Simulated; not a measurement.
SiNH₆Cl: molecular dynamics (part 1 of 4)

SiNH₆Cl, computed with RKS PBE/def2-SVP.

It belongs to a series of runs on one base structure; here: dynamics from the highest image of the converged band.

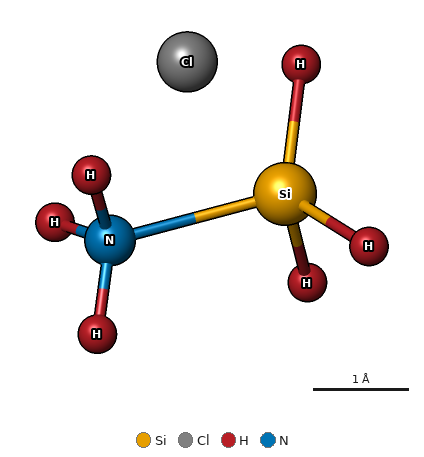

**Figure 1.** The starting structure (ball-and-stick view, seen at a tilt). Bond lengths as drawn: H–N 1.03 to 1.11 Å, H–Si 1.49 to 1.53 Å and N–Si 1.92 Å.

**Summary**

- outcome: finished
- mean temperature over the second half: 69 K
- trajectory: 200 steps, 100 fs
- ensemble: nve
- temperature in the input: 100.0 K
- time step: 0.5 fs
- potential energy (last step): −21969.4393 eV
- mean-field energy (last step): −21969.4393 eV
- largest force (length of the vector) (last step): 0.736 eV/Å
- hardware: 1 thread of Intel Xeon (Granite Rapids), 32 GiB of memory available, shared host
- wall time: 3.3 min
- peak memory: 0.12 GiB

**Notes**

So short a trajectory is not equilibrated.

**Input**
```yaml
crystal:
  periodic: [false, false, false]
  atoms:
    - { symbol: Si, position_ang: [-0.279821, 0.065615, -0.0871] }
    - { symbol: Cl, position_ang: [0.215816, 0.560281, 2.516771] }
    - { symbol: H, position_ang: [0.720112, -1.018836, 0.131073] }
    - { symbol: H, position_ang: [0.089915, 1.502962, -0.230978] }
    - { symbol: H, position_ang: [-0.907333, -0.285666, -1.43463] }
    - { symbol: "N", position_ang: [-1.902434, -0.185693, 0.902482] }
    - { symbol: H, position_ang: [-2.241274, -1.15987, 0.892845] }
    - { symbol: H, position_ang: [-2.673496, 0.430475, 0.602399] }
    - { symbol: H, position_ang: [-1.471984, 0.090731, 1.882139] }
basis:
  gaussian: { orbitals: def2-SVP }
hamiltonian:
  xc: pbe
md:
  timestep: 0.5
  n_steps: 200
  ensemble: nve
  temperature: 100.0
  initial_velocities: maxwell_boltzmann
  seed: 8484
```

Command:
```bash
dft run input.yaml --threads 1 --pin off --max-ram 2048MiB --backend cpu --events-out ev --progress --plain --runs-dir out
```

**Output**
```
Engine: dft, x86_64-unknown-linux-gnu
Functional definition: PBE
  parameter kappa = 0.804
  parameter beta = 0.06672455060314922
  exchange = pbe_x(kappa = kappa, mu = beta*pi^2/3)
  correlation = pbe_c(beta = beta)
911 factors; their error is unknown
mean field evaluation 1: about -21964.5994 eV, gradient 4.9e1 eV
mean field evaluation 2: about -21956.7197 eV, gradient 7.6e1 eV
mean field evaluation 4: about -21969.4327 eV, gradient 3.8e0 eV
mean field evaluation 8: about -21969.4715 eV, gradient 3.2e-2 eV
mean field evaluation 16: about -21969.4107 eV, gradient 2.1e-5 eV
mean field -21969.41068205 eV, -807.3609511638 hartree, gradient 2.1e-5 eV, S^2 0.000000; 0 other end points of the search recorded, 0 dependent functions left out
the calculation of the forces begins
reference -21969.41071329 eV, -807.3609523121 hartree; 22, 22 occupied and 58, 58 virtual orbitals, 911 factors
md step     0: t =     0.00 fs  T =   100.0 K  F+E_penalty+E_count = -21969.41068205 eV  E_kin = 0.090482 eV  conserved = -21969.32020005 eV  (25 SCF iters)
these checks for a lower state are left out or cut short: starts, cluster_reference, orbital_swaps, neighbouring_geometries, increment
911 factors; their error is unknown
mean field -21969.40918456 eV, -807.3608961322 hartree, gradient 7.5e-6 eV, S^2 0.000000; 0 other end points of the search recorded, 0 dependent functions left out
the calculation of the forces begins
reference -21969.40921582 eV, -807.3608972810 hartree; 22, 22 occupied and 58, 58 virtual orbitals, 911 factors
md step     1: t =     0.50 fs  T =    98.4 K  F+E_penalty+E_count = -21969.40918456 eV  E_kin = 0.089005 eV  conserved = -21969.32017986 eV  (29 SCF iters)
[... from here on the SCF iterations and repeated set-up lines of each step are left out, up to the last step ...]
md step     2: t =     1.00 fs  T =    93.7 K  F+E_penalty+E_count = -21969.40488213 eV  E_kin = 0.084758 eV  conserved = -21969.32012454 eV  (29 SCF iters)
md step     3: t =     1.50 fs  T =    86.9 K  F+E_penalty+E_count = -21969.39864254 eV  E_kin = 0.078591 eV  conserved = -21969.32005182 eV  (29 SCF iters)
md step     4: t =     2.00 fs  T =    79.2 K  F+E_penalty+E_count = -21969.39161282 eV  E_kin = 0.071630 eV  conserved = -21969.31998304 eV  (29 SCF iters)
md step     5: t =     2.50 fs  T =    71.8 K  F+E_penalty+E_count = -21969.38487481 eV  E_kin = 0.064938 eV  conserved = -21969.31993721 eV  (28 SCF iters)
md step     6: t =     3.00 fs  T =    65.5 K  F+E_penalty+E_count = -21969.37915606 eV  E_kin = 0.059235 eV  conserved = -21969.31992142 eV  (29 SCF iters)
md step     7: t =     3.50 fs  T =    60.6 K  F+E_penalty+E_count = -21969.37471731 eV  E_kin = 0.054787 eV  conserved = -21969.31992996 eV  (28 SCF iters)
md step     8: t =     4.00 fs  T =    56.9 K  F+E_penalty+E_count = -21969.37143646 eV  E_kin = 0.051487 eV  conserved = -21969.31994920 eV  (29 SCF iters)
md step     9: t =     4.50 fs  T =    54.2 K  F+E_penalty+E_count = -21969.36901544 eV  E_kin = 0.049050 eV  conserved = -21969.31996580 eV  (29 SCF iters)
md step    10: t =     5.00 fs  T =    52.2 K  F+E_penalty+E_count = -21969.36718881 eV  E_kin = 0.047216 eV  conserved = -21969.31997239 eV  (29 SCF iters)
md step    11: t =     5.50 fs  T =    50.7 K  F+E_penalty+E_count = -21969.36584069 eV  E_kin = 0.045871 eV  conserved = -21969.31996993 eV  (29 SCF iters)
md step    12: t =     6.00 fs  T =    49.8 K  F+E_penalty+E_count = -21969.36499761 eV  E_kin = 0.045033 eV  conserved = -21969.31996481 eV  (29 SCF iters)
md step    13: t =     6.50 fs  T =    49.5 K  F+E_penalty+E_count = -21969.36473127 eV  E_kin = 0.044766 eV  conserved = -21969.31996522 eV  (29 SCF iters)
md step    14: t =     7.00 fs  T =    49.8 K  F+E_penalty+E_count = -21969.36503108 eV  E_kin = 0.045055 eV  conserved = -21969.31997646 eV  (29 SCF iters)
md step    15: t =     7.50 fs  T =    50.5 K  F+E_penalty+E_count = -21969.36571348 eV  E_kin = 0.045713 eV  conserved = -21969.32000083 eV  (28 SCF iters)
md step    16: t =     8.00 fs  T =    51.2 K  F+E_penalty+E_count = -21969.36640058 eV  E_kin = 0.046368 eV  conserved = -21969.32003302 eV  (29 SCF iters)
md step    17: t =     8.50 fs  T =    51.4 K  F+E_penalty+E_count = -21969.36659591 eV  E_kin = 0.046532 eV  conserved = -21969.32006351 eV  (26 SCF iters)
md step    18: t =     9.00 fs  T =    50.6 K  F+E_penalty+E_count = -21969.36583332 eV  E_kin = 0.045753 eV  conserved = -21969.32008065 eV  (29 SCF iters)
md step    19: t =     9.50 fs  T =    48.4 K  F+E_penalty+E_count = -21969.36385984 eV  E_kin = 0.043785 eV  conserved = -21969.32007444 eV  (29 SCF iters)
md step    20: t =    10.00 fs  T =    45.0 K  F+E_penalty+E_count = -21969.36078830 eV  E_kin = 0.040747 eV  conserved = -21969.32004164 eV  (29 SCF iters)
md step    21: t =    10.50 fs  T =    41.1 K  F+E_penalty+E_count = -21969.35714544 eV  E_kin = 0.037157 eV  conserved = -21969.31998875 eV  (29 SCF iters)
md step    22: t =    11.00 fs  T =    37.4 K  F+E_penalty+E_count = -21969.35376547 eV  E_kin = 0.033833 eV  conserved = -21969.31993222 eV  (29 SCF iters)
md step    23: t =    11.50 fs  T =    35.0 K  F+E_penalty+E_count = -21969.35153122 eV  E_kin = 0.031638 eV  conserved = -21969.31989314 eV  (29 SCF iters)
md step    24: t =    12.00 fs  T =    34.4 K  F+E_penalty+E_count = -21969.35104523 eV  E_kin = 0.031156 eV  conserved = -21969.31988905 eV  (29 SCF iters)
md step    25: t =    12.50 fs  T =    35.9 K  F+E_penalty+E_count = -21969.35236711 eV  E_kin = 0.032443 eV  conserved = -21969.31992379 eV  (29 SCF iters)
md step    26: t =    13.00 fs  T =    38.6 K  F+E_penalty+E_count = -21969.35495353 eV  E_kin = 0.034968 eV  conserved = -21969.31998572 eV  (29 SCF iters)
md step    27: t =    13.50 fs  T =    41.8 K  F+E_penalty+E_count = -21969.35783923 eV  E_kin = 0.037788 eV  conserved = -21969.32005158 eV  (29 SCF iters)
md step    28: t =    14.00 fs  T =    44.1 K  F+E_penalty+E_count = -21969.35998789 eV  E_kin = 0.039889 eV  conserved = -21969.32009865 eV  (28 SCF iters)
md step    29: t =    14.50 fs  T =    44.8 K  F+E_penalty+E_count = -21969.36065120 eV  E_kin = 0.040539 eV  conserved = -21969.32011222 eV  (28 SCF iters)
md step    30: t =    15.00 fs  T =    43.7 K  F+E_penalty+E_count = -21969.35959790 eV  E_kin = 0.039507 eV  conserved = -21969.32009106 eV  (28 SCF iters)
md step    31: t =    15.50 fs  T =    41.0 K  F+E_penalty+E_count = -21969.35713911 eV  E_kin = 0.037094 eV  conserved = -21969.32004548 eV  (28 SCF iters)
md step    32: t =    16.00 fs  T =    37.6 K  F+E_penalty+E_count = -21969.35397315 eV  E_kin = 0.033981 eV  conserved = -21969.31999184 eV  (29 SCF iters)
md step    33: t =    16.50 fs  T =    34.2 K  F+E_penalty+E_count = -21969.35093099 eV  E_kin = 0.030984 eV  conserved = -21969.31994655 eV  (29 SCF iters)
md step    34: t =    17.00 fs  T =    31.8 K  F+E_penalty+E_count = -21969.34871901 eV  E_kin = 0.028797 eV  conserved = -21969.31992156 eV  (29 SCF iters)
md step    35: t =    17.50 fs  T =    30.7 K  F+E_penalty+E_count = -21969.34773583 eV  E_kin = 0.027816 eV  conserved = -21969.31991972 eV  (29 SCF iters)
md step    36: t =    18.00 fs  T =    31.0 K  F+E_penalty+E_count = -21969.34801443 eV  E_kin = 0.028077 eV  conserved = -21969.31993708 eV  (26 SCF iters)
md step    37: t =    18.50 fs  T =    32.4 K  F+E_penalty+E_count = -21969.34928621 eV  E_kin = 0.029323 eV  conserved = -21969.31996358 eV  (29 SCF iters)
md step    38: t =    19.00 fs  T =    34.4 K  F+E_penalty+E_count = -21969.35114047 eV  E_kin = 0.031154 eV  conserved = -21969.31998695 eV  (29 SCF iters)
md step    39: t =    19.50 fs  T =    36.7 K  F+E_penalty+E_count = -21969.35321509 eV  E_kin = 0.033217 eV  conserved = -21969.31999789 eV  (29 SCF iters)
md step    40: t =    20.00 fs  T =    39.1 K  F+E_penalty+E_count = -21969.35533870 eV  E_kin = 0.035344 eV  conserved = -21969.31999473 eV  (29 SCF iters)
md step    41: t =    20.50 fs  T =    41.5 K  F+E_penalty+E_count = -21969.35755465 eV  E_kin = 0.037570 eV  conserved = -21969.31998486 eV  (29 SCF iters)
md step    42: t =    21.00 fs  T =    44.2 K  F+E_penalty+E_count = -21969.36000433 eV  E_kin = 0.040022 eV  conserved = -21969.31998188 eV  (28 SCF iters)
md step    43: t =    21.50 fs  T =    47.2 K  F+E_penalty+E_count = -21969.36272058 eV  E_kin = 0.042723 eV  conserved = -21969.31999784 eV  (29 SCF iters)
md step    44: t =    22.00 fs  T =    50.2 K  F+E_penalty+E_count = -21969.36544682 eV  E_kin = 0.045412 eV  conserved = -21969.32003434 eV  (29 SCF iters)
md step    45: t =    22.50 fs  T =    52.5 K  F+E_penalty+E_count = -21969.36760774 eV  E_kin = 0.047526 eV  conserved = -21969.32008205 eV  (29 SCF iters)
md step    46: t =    23.00 fs  T =    53.4 K  F+E_penalty+E_count = -21969.36846828 eV  E_kin = 0.048347 eV  conserved = -21969.32012114 eV  (29 SCF iters)
md step    47: t =    23.50 fs  T =    52.3 K  F+E_penalty+E_count = -21969.36742960 eV  E_kin = 0.047296 eV  conserved = -21969.32013335 eV  (29 SCF iters)
md step    48: t =    24.00 fs  T =    48.9 K  F+E_penalty+E_count = -21969.36431131 eV  E_kin = 0.044202 eV  conserved = -21969.32010956 eV  (29 SCF iters)
md step    49: t =    24.50 fs  T =    43.6 K  F+E_penalty+E_count = -21969.35949190 eV  E_kin = 0.039438 eV  conserved = -21969.32005388 eV  (29 SCF iters)
md step    50: t =    25.00 fs  T =    37.4 K  F+E_penalty+E_count = -21969.35384644 eV  E_kin = 0.033865 eV  conserved = -21969.31998130 eV  (29 SCF iters)
md step    51: t =    25.50 fs  T =    31.6 K  F+E_penalty+E_count = -21969.34851364 eV  E_kin = 0.028602 eV  conserved = -21969.31991205 eV  (29 SCF iters)
md step    52: t =    26.00 fs  T =    27.3 K  F+E_penalty+E_count = -21969.34458196 eV  E_kin = 0.024718 eV  conserved = -21969.31986442 eV  (22 SCF iters)
md step    53: t =    26.50 fs  T =    25.4 K  F+E_penalty+E_count = -21969.34280138 eV  E_kin = 0.022952 eV  conserved = -21969.31984974 eV  (21 SCF iters)
md step    54: t =    27.00 fs  T =    26.0 K  F+E_penalty+E_count = -21969.34340415 eV  E_kin = 0.023534 eV  conserved = -21969.31986968 eV  (21 SCF iters)
md step    55: t =    27.50 fs  T =    28.9 K  F+E_penalty+E_count = -21969.34607918 eV  E_kin = 0.026163 eV  conserved = -21969.31991607 eV  (21 SCF iters)
md step    56: t =    28.00 fs  T =    33.3 K  F+E_penalty+E_count = -21969.35010107 eV  E_kin = 0.030127 eV  conserved = -21969.31997362 eV  (26 SCF iters)
md step    57: t =    28.50 fs  T =    38.2 K  F+E_penalty+E_count = -21969.35457177 eV  E_kin = 0.034548 eV  conserved = -21969.32002401 eV  (29 SCF iters)
md step    58: t =    29.00 fs  T =    42.7 K  F+E_penalty+E_count = -21969.35870345 eV  E_kin = 0.038651 eV  conserved = -21969.32005284 eV  (29 SCF iters)
md step    59: t =    29.50 fs  T =    46.4 K  F+E_penalty+E_count = -21969.36204629 eV  E_kin = 0.041992 eV  conserved = -21969.32005417 eV  (29 SCF iters)
md step    60: t =    30.00 fs  T =    49.2 K  F+E_penalty+E_count = -21969.36457901 eV  E_kin = 0.044546 eV  conserved = -21969.32003307 eV  (29 SCF iters)
md step    61: t =    30.50 fs  T =    51.5 K  F+E_penalty+E_count = -21969.36662210 eV  E_kin = 0.046617 eV  conserved = -21969.32000476 eV  (29 SCF iters)
md step    62: t =    31.00 fs  T =    53.7 K  F+E_penalty+E_count = -21969.36860523 eV  E_kin = 0.048619 eV  conserved = -21969.31998648 eV  (29 SCF iters)
md step    63: t =    31.50 fs  T =    56.2 K  F+E_penalty+E_count = -21969.37080423 eV  E_kin = 0.050815 eV  conserved = -21969.31998924 eV  (29 SCF iters)
md step    64: t =    32.00 fs  T =    58.8 K  F+E_penalty+E_count = -21969.37317989 eV  E_kin = 0.053170 eV  conserved = -21969.32001006 eV  (29 SCF iters)
md step    65: t =    32.50 fs  T =    61.2 K  F+E_penalty+E_count = -21969.37540974 eV  E_kin = 0.055373 eV  conserved = -21969.32003689 eV  (29 SCF iters)
md step    66: t =    33.00 fs  T =    63.0 K  F+E_penalty+E_count = -21969.37707750 eV  E_kin = 0.057023 eV  conserved = -21969.32005406 eV  (28 SCF iters)
md step    67: t =    33.50 fs  T =    63.9 K  F+E_penalty+E_count = -21969.37791358 eV  E_kin = 0.057862 eV  conserved = -21969.32005142 eV  (28 SCF iters)
md step    68: t =    34.00 fs  T =    64.0 K  F+E_penalty+E_count = -21969.37795275 eV  E_kin = 0.057924 eV  conserved = -21969.32002913 eV  (29 SCF iters)
md step    69: t =    34.50 fs  T =    63.6 K  F+E_penalty+E_count = -21969.37753518 eV  E_kin = 0.057539 eV  conserved = -21969.31999664 eV  (29 SCF iters)
md step    70: t =    35.00 fs  T =    63.2 K  F+E_penalty+E_count = -21969.37716263 eV  E_kin = 0.057195 eV  conserved = -21969.31996778 eV  (29 SCF iters)
md step    71: t =    35.50 fs  T =    63.4 K  F+E_penalty+E_count = -21969.37728298 eV  E_kin = 0.057328 eV  conserved = -21969.31995511 eV  (29 SCF iters)
md step    72: t =    36.00 fs  T =    64.2 K  F+E_penalty+E_count = -21969.37809431 eV  E_kin = 0.058129 eV  conserved = -21969.31996512 eV  (29 SCF iters)
md step    73: t =    36.50 fs  T =    65.7 K  F+E_penalty+E_count = -21969.37944180 eV  E_kin = 0.059446 eV  conserved = -21969.31999560 eV  (28 SCF iters)
md step    74: t =    37.00 fs  T =    67.2 K  F+E_penalty+E_count = -21969.38084592 eV  E_kin = 0.060808 eV  conserved = -21969.32003824 eV  (28 SCF iters)
md step    75: t =    37.50 fs  T =    68.0 K  F+E_penalty+E_count = -21969.38164801 eV  E_kin = 0.061570 eV  conserved = -21969.32007796 eV  (26 SCF iters)
md step    76: t =    38.00 fs  T =    67.6 K  F+E_penalty+E_count = -21969.38124233 eV  E_kin = 0.061143 eV  conserved = -21969.32009903 eV  (29 SCF iters)
md step    77: t =    38.50 fs  T =    65.5 K  F+E_penalty+E_count = -21969.37931914 eV  E_kin = 0.059229 eV  conserved = -21969.32009044 eV  (29 SCF iters)
md step    78: t =    39.00 fs  T =    61.9 K  F+E_penalty+E_count = -21969.37603530 eV  E_kin = 0.055985 eV  conserved = -21969.32005022 eV  (29 SCF iters)
md step    79: t =    39.50 fs  T =    57.5 K  F+E_penalty+E_count = -21969.37203682 eV  E_kin = 0.052048 eV  conserved = -21969.31998881 eV  (29 SCF iters)
md step    80: t =    40.00 fs  T =    53.5 K  F+E_penalty+E_count = -21969.36829282 eV  E_kin = 0.048366 eV  conserved = -21969.31992635 eV  (29 SCF iters)
md step    81: t =    40.50 fs  T =    50.7 K  F+E_penalty+E_count = -21969.36577999 eV  E_kin = 0.045894 eV  conserved = -21969.31988573 eV  (29 SCF iters)
md step    82: t =    41.00 fs  T =    50.0 K  F+E_penalty+E_count = -21969.36513283 eV  E_kin = 0.045251 eV  conserved = -21969.31988182 eV  (29 SCF iters)
md step    83: t =    41.50 fs  T =    51.4 K  F+E_penalty+E_count = -21969.36641531 eV  E_kin = 0.046501 eV  conserved = -21969.31991467 eV  (29 SCF iters)
md step    84: t =    42.00 fs  T =    54.3 K  F+E_penalty+E_count = -21969.36911896 eV  E_kin = 0.049149 eV  conserved = -21969.31997006 eV  (29 SCF iters)
md step    85: t =    42.50 fs  T =    57.9 K  F+E_penalty+E_count = -21969.37238127 eV  E_kin = 0.052354 eV  conserved = -21969.32002685 eV  (29 SCF iters)
md step    86: t =    43.00 fs  T =    61.1 K  F+E_penalty+E_count = -21969.37531040 eV  E_kin = 0.055243 eV  conserved = -21969.32006705 eV  (29 SCF iters)
md step    87: t =    43.50 fs  T =    63.2 K  F+E_penalty+E_count = -21969.37726524 eV  E_kin = 0.057183 eV  conserved = -21969.32008226 eV  (29 SCF iters)
md step    88: t =    44.00 fs  T =    64.0 K  F+E_penalty+E_count = -21969.37798821 eV  E_kin = 0.057913 eV  conserved = -21969.32007514 eV  (29 SCF iters)
md step    89: t =    44.50 fs  T =    63.6 K  F+E_penalty+E_count = -21969.37757214 eV  E_kin = 0.057517 eV  conserved = -21969.32005497 eV  (29 SCF iters)
md step    90: t =    45.00 fs  T =    62.2 K  F+E_penalty+E_count = -21969.37631833 eV  E_kin = 0.056286 eV  conserved = -21969.32003265 eV  (29 SCF iters)
md step    91: t =    45.50 fs  T =    60.3 K  F+E_penalty+E_count = -21969.37456628 eV  E_kin = 0.054550 eV  conserved = -21969.32001649 eV  (29 SCF iters)
md step    92: t =    46.00 fs  T =    58.1 K  F+E_penalty+E_count = -21969.37256309 eV  E_kin = 0.052553 eV  conserved = -21969.32000976 eV  (28 SCF iters)
md step    93: t =    46.50 fs  T =    55.7 K  F+E_penalty+E_count = -21969.37041039 eV  E_kin = 0.050399 eV  conserved = -21969.32001172 eV  (26 SCF iters)
md step    94: t =    47.00 fs  T =    53.1 K  F+E_penalty+E_count = -21969.36808665 eV  E_kin = 0.048071 eV  conserved = -21969.32001532 eV  (29 SCF iters)
md step    95: t =    47.50 fs  T =    50.3 K  F+E_penalty+E_count = -21969.36553822 eV  E_kin = 0.045524 eV  conserved = -21969.32001415 eV  (29 SCF iters)
md step    96: t =    48.00 fs  T =    47.3 K  F+E_penalty+E_count = -21969.36278886 eV  E_kin = 0.042786 eV  conserved = -21969.32000237 eV  (29 SCF iters)
md step    97: t =    48.50 fs  T =    44.3 K  F+E_penalty+E_count = -21969.36003302 eV  E_kin = 0.040055 eV  conserved = -21969.31997798 eV  (29 SCF iters)
md step    98: t =    49.00 fs  T =    41.7 K  F+E_penalty+E_count = -21969.35766183 eV  E_kin = 0.037716 eV  conserved = -21969.31994565 eV  (29 SCF iters)
md step    99: t =    49.50 fs  T =    40.1 K  F+E_penalty+E_count = -21969.35618628 eV  E_kin = 0.036270 eV  conserved = -21969.31991629 eV  (29 SCF iters)
md step   100: t =    50.00 fs  T =    40.0 K  F+E_penalty+E_count = -21969.35606475 eV  E_kin = 0.036162 eV  conserved = -21969.31990324 eV  (29 SCF iters)
md step   101: t =    50.50 fs  T =    41.5 K  F+E_penalty+E_count = -21969.35749625 eV  E_kin = 0.037580 eV  conserved = -21969.31991598 eV  (29 SCF iters)
md step   102: t =    51.00 fs  T =    44.6 K  F+E_penalty+E_count = -21969.36027852 eV  E_kin = 0.040325 eV  conserved = -21969.31995388 eV  (29 SCF iters)
md step   103: t =    51.50 fs  T =    48.4 K  F+E_penalty+E_count = -21969.36381969 eV  E_kin = 0.043814 eV  conserved = -21969.32000544 eV  (29 SCF iters)
md step   104: t =    52.00 fs  T =    52.2 K  F+E_penalty+E_count = -21969.36731644 eV  E_kin = 0.047264 eV  conserved = -21969.32005236 eV  (29 SCF iters)
```
